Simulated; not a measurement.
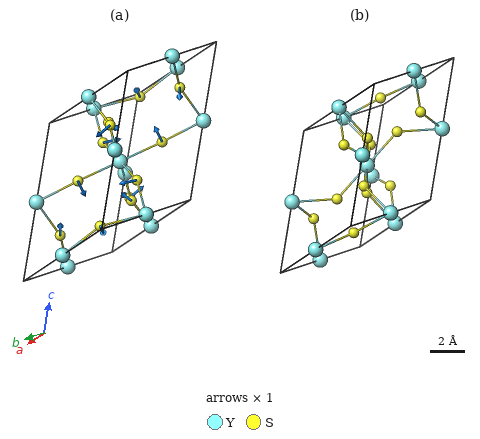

The structure of solid YS3 (a generated structure, set up in Im-3) (coarse preliminary run) before (left) and after (right) a relaxation, at one scale. The blue arrows give the displacements (the part carried along by the change of the cell is left out), at their true length.

The picture is a ball-and-stick view of the cell of the calculation, seen from a free direction.

Theory: DFT PBE, scalar-relativistic, plane waves, PAW. Settings: plane-wave cutoff 420 eV; k-point mesh 2 × 2 × 2; occupations gaussian; smearing width 0.1 eV; no spin polarisation; cell and atoms relaxed; force threshold 0.04 eV/Å; at most 70 steps.

What changed between the two?

Answer. The largest moves relative to the cell, 1.15 Å, are those of S atoms. Y stays in place. The volume changes by −27.5 %, with a = b = c 9.616 → 8.641 Å (−10.1 %). Among the contacts that change: S–S 3.968 → 2.892 Å, S–Y 2.836 → 2.697 Å. Bond angles that change, for instance: S–Y–S 88.8° → 64.8°, S–Y–S 91.2° → 115.2°, Y–S–Y 156.4° → 135.3°. The space group (tolerance 0.01 Å) goes from Im-3 (No. 204) to Im-3m (No. 229). The energy falls by 354 meV per atom in 13 accepted moves (15 points after the start). The largest force component goes from 0.3 to 0.0017 eV/Å. The pressure goes from −4.73 to −0.08 GPa. The line search rejected the trial step at point 13 of the run. The SCF was repeated once at an unchanged geometry on a basis and grid sized afresh for the cell, which shifted the energy by 0.2 meV per atom at most.

The PBE cell relaxation behind this (16 atoms in its input) took 5.4 min on one thread of Intel Xeon at 2.5 GHz (Skylake/Cascade Lake), with a peak memory of 0.91 GiB. The command was `dft run input.yaml --threads 1 --pin off --max-ram 2560MiB --backend cpu --events-out ev --progress --plain --runs-dir out`. The host was shared, and the program was a development build.
